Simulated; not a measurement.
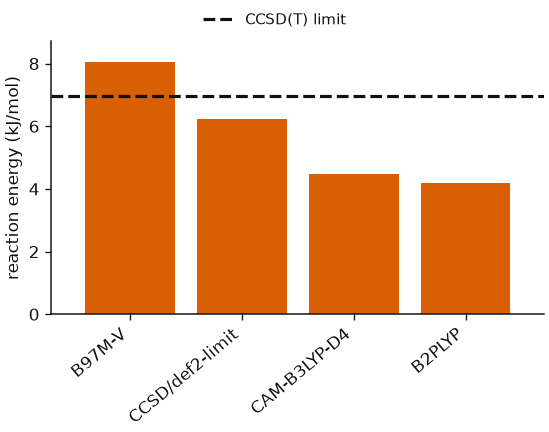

Electronic reaction energy of InSiH₅SO₂ ([OH][In]([SH])[O][SiH3]) + GeH₃OF ([OH][GeH2][F]) → GeSiH₅OF ([F][GeH2][O][SiH3]) + InH₃SO₂ ([OH][In]([OH])[SH]) (SMILES in brackets) at several levels (functionals in def2-TZVPP unless a basis is named), isolated molecules at PBE0-D4 triple-zeta geometries, minima by their frequencies, no zero-point or thermal terms. The line is frozen-core CCSD(T) at the basis limit (MP2 extrapolated from triple and quadruple zeta, plus CCSD(T) less MP2 in a smaller set). B2PLYP holds a correlation term that converges slowly with the basis, so part of the distance to the limit is basis error. No dispersion term is added to B2PLYP. Core potentials past Kr.

What range do the values span, the line included?

Answer. From 4.2 kJ/mol (B2PLYP) to 8.1 kJ/mol (B97M-V).

Give the values.

Answer.
```tsv
level	kJ/mol	less CCSD(T) limit
B97M-V	8.1	1.1
CCSD/def2-limit	6.2	−0.7
CAM-B3LYP-D4	4.5	−2.5
B2PLYP	4.2	−2.8
CCSD(T) limit	7.0	0.0
```

Note: no scalar relativity up to krypton; outer-core shells are correlated without core-valence functions, which makes the correlated values less sure; spin-orbit coupling is left out, and with In it can shift these values; one conformer of each flexible molecule.
